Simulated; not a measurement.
## Frequency calculation of SnBr₄

The run: frequency calculation of SnBr₄, SMILES [Br][Sn]([Br])([Br])[Br]. Method and program: HF/3-21G, RHF.

The geometry was optimised with HF/3-21G. Figures and captions count atoms from 1; the log counts them from 0 in places.

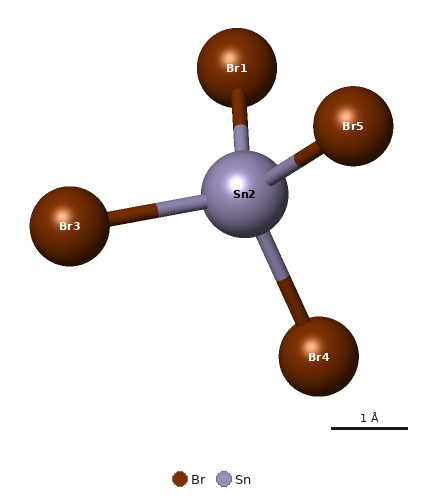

The input geometry (ball-and-stick view, seen at a tilt; atoms are numbered from 1 in the order of the input). Sticks mark near contacts. Bond lengths as drawn: Br–Sn 2.52 Å.

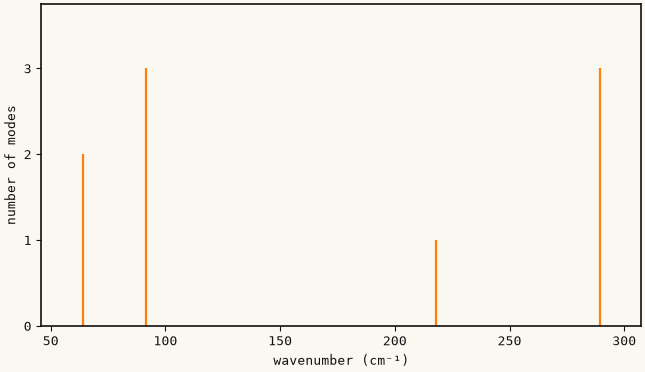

Harmonic vibrational wavenumbers from the force constants; neighbouring modes closer than 3 cm⁻¹ are counted in one stick. 9 modes from 64 to 289 cm⁻¹, none imaginary.

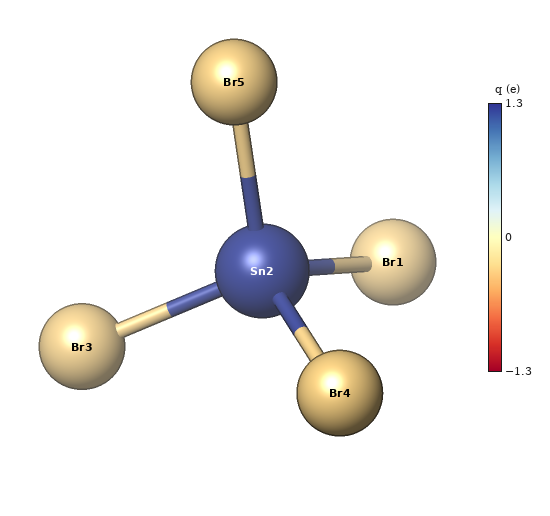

Mulliken charges, as the colour of each atom (ball-and-stick view, seen at a tilt; atoms are numbered from 1 in the order of the input). By element: Br −0.31 and Sn +1.24 e.

These pictures come from the run below.

## Input
```yaml
crystal:
  periodic: [false, false, false]
  atoms:
    - {symbol: Br, position_ang: [-1.144871, 0.012794, 2.240528]}
    - {symbol: Sn, position_ang: [0.000013, -0.000015, -0.000005]}
    - {symbol: Br, position_ang: [2.128463, -1.333094, 0.153325]}
    - {symbol: Br, position_ang: [-1.520516, -1.041645, -1.712870]}
    - {symbol: Br, position_ang: [0.536902, 2.361961, -0.680969]}
basis:
  gaussian:
    orbitals: 3-21G.json
magnetization:
  spin_polarized: false
  initial_magnetization: 0
hamiltonian:
  xc: hf
phonons:
  temperatures:
    t_min: 298.15
    t_max: 298.15
    t_step: 1
```

Run as:
```bash
dft run job.yaml --threads 1 --pin off --max-ram 3480MiB --events-out events.jsonl --progress --plain --runs-dir runs
```

## The program's output
```
Functional definition: HF
  name "HF"
  exchange = exact_x
  correlation = 0
1331 factors; integrals over basis functions are off by at most 7.0e-5 eV
mean field evaluation 1: about -441831.7110 eV, gradient 2.2e1 eV
mean field evaluation 2: about -441831.7359 eV, gradient 2.2e1 eV
mean field evaluation 4: about -441833.7716 eV, gradient 9.4e-1 eV
mean field evaluation 8: about -441833.7795 eV, gradient 4.0e-6 eV
mean field -441833.77952852 eV, -16237.0919119807 hartree, gradient 1.4e-5 eV, S^2 0.000000; 0 other end points of the search recorded, 0 dependent functions left out
the calculation of the forces begins
reference -441833.77952852 eV, -16237.0919119807 hartree; 95, 95 occupied and 30, 30 virtual orbitals, 1331 factors
these checks for a lower state are left out or cut short: stability, starts, cluster_reference, orbital_swaps, neighbouring_geometries, increment
1331 factors; integrals over basis functions are off by at most 7.0e-5 eV
mean field evaluation 16: about -441833.7795 eV, gradient 1.9e-6 eV
mean field -441833.77951637 eV, -16237.0919115344 hartree, gradient 1.9e-6 eV, S^2 0.000000; 0 other end points of the search recorded, 0 dependent functions left out
[... from here on the field's lines of each further geometry are left out, up to the last ...]
the calculation of the forces begins
reference -441833.77951580 eV, -16237.0919115135 hartree; 95, 95 occupied and 30, 30 virtual orbitals, 1331 factors
these checks for a lower state are left out or cut short: stability, starts, cluster_reference, orbital_swaps, neighbouring_geometries, increment
1331 factors; integrals over basis functions are off by at most 7.0e-5 eV
mean field -441833.77951931 eV, -16237.0919116425 hartree, gradient 1.9e-6 eV, S^2 0.000000; 0 other end points of the search recorded, 0 dependent functions left out
the calculation of the forces begins
reference -441833.77951931 eV, -16237.0919116425 hartree; 95, 95 occupied and 30, 30 virtual orbitals, 1331 factors
Total energy: -441833.77952852 eV, -16237.0919119807 hartree
Atom 0 at    -1.144871     0.012794     2.240528 Å, force    -0.000643    -0.000028     0.001344 eV/Å
Atom 1 at     0.000013    -0.000015    -0.000005 Å, force    -0.000063     0.000056     0.000009 eV/Å
Atom 2 at     2.128463    -1.333094     0.153325 Å, force     0.001199    -0.000757     0.000081 eV/Å
Atom 3 at    -1.520516    -1.041645    -1.712870 Å, force    -0.000861    -0.000654    -0.001021 eV/Å
Atom 4 at     0.536902     2.361961    -0.680969 Å, force     0.000368     0.001383    -0.000412 eV/Å
Dipole moment:     0.000029    -0.000034    -0.000011 e Å
Vibrations: 63.97 63.97 91.31 91.31 91.31 218.05 289.36 289.36 289.37 cm⁻¹, zero-point energy 0.092245 eV
```

## Results in brief

| quantity | value |
| --- | --- |
| outcome | converged |
| total energy | −16237.091912 hartree |
| basis functions | 125 |
| largest force | 0.001 eV/Å |
| zero-point energy | 0.003390 hartree |
| dipole moment | 0.00 D |
| wavenumbers, lowest and highest | 64 and 289 cm⁻¹ |
| hardware | 1 thread of AMD EPYC (Zen 3), 189 GiB of memory available, shared host |
| wall time | 5.3 min |
| peak memory | 0.55 GiB |
